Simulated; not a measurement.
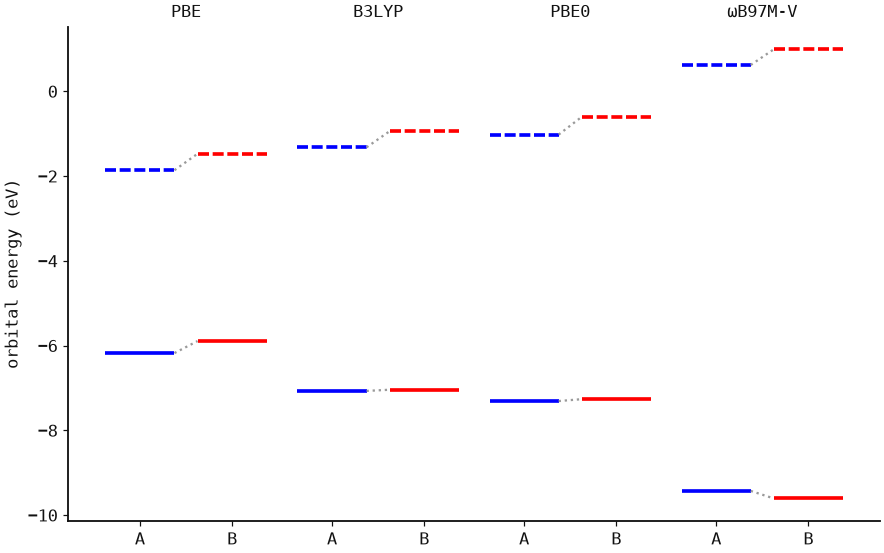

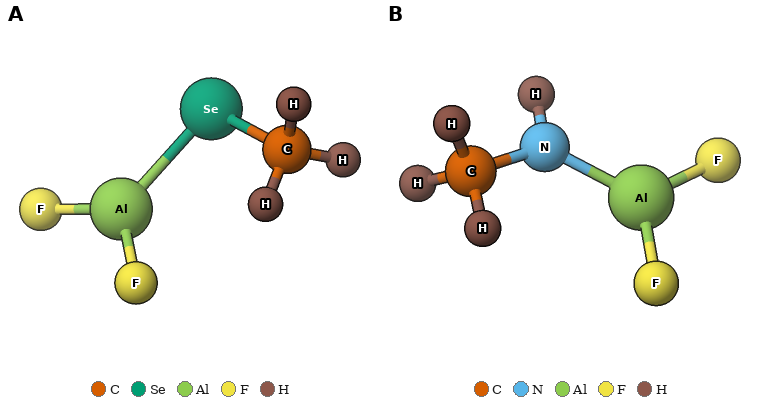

One change: A, CH₃AlF₂Se (SMILES C[Se][Al]([F])[F]), becomes B, CH₄AlF₂N (SMILES C[NH][Al]([F])[F]). CH₃Se (bound through Se) on Al is replaced by CH₄N (bound through N). HOMO (solid) and LUMO (dashed) computed in def2-TZVPP at PBE0-D4/def2-TZVP geometries, both minima by their frequencies, gas phase. Empty levels above zero depend strongly on the basis.

### What does the change do to HOMO and LUMO?

PBE: the HOMO rises by 0.28 eV, the LUMO rises by 0.39 eV, and the separation goes from 4.32 to 4.42 eV. B3LYP: the HOMO rises by 0.03 eV, the LUMO rises by 0.38 eV, and the separation goes from 5.75 to 6.10 eV. PBE0: the HOMO rises by 0.04 eV, the LUMO rises by 0.42 eV, and the separation goes from 6.29 to 6.66 eV. ωB97M-V: the HOMO falls by 0.18 eV, the LUMO rises by 0.37 eV, and the separation goes from 10.05 to 10.60 eV.

### Do the functionals agree on the effect?

Not on every direction; the HOMO shift lies between −0.18 and 0.28 eV and the LUMO shift between 0.37 and 0.42 eV, while the separations themselves differ by up to 6.2 eV between functionals.

Caveats: one conformer of each flexible molecule.
